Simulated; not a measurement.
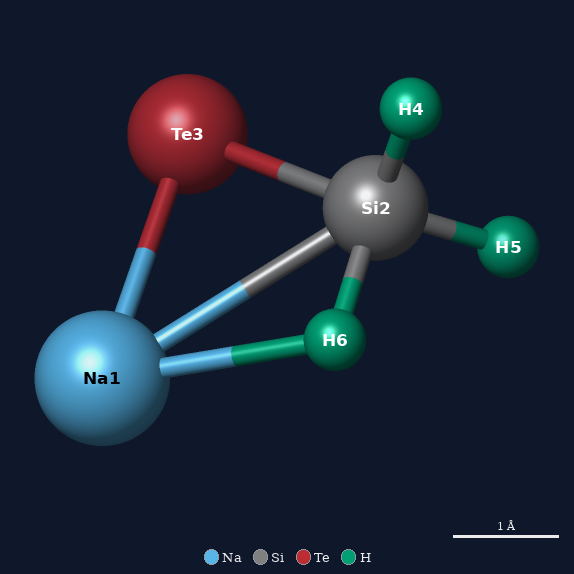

The view is orthographic, and the bar gives the scale. Computed geometry: PBE0-D4/def2-TZVP optimisation. No frequency run is at hand to confirm it as a minimum.

Give an XYZ file in the frame of the picture: x to the right, y up, z towards the viewer, origin at the mean of the atomic positions.

```xyz
6
H3NaSiTe
Na  -2.09  -1.37  -0.08
Si   0.54   0.27   0.08
Te  -1.27   0.98  -1.41
H    0.87   1.22   1.17
H    1.81  -0.11  -0.59
H    0.14  -1.00   0.83
```

Timing: the PBE0-D4/def2-TZVP run behind this (6 atoms in its input) needed 28 s of wall time on 2 threads of Arm Neoverse V2. The host was shared with other jobs. The program was a development build.
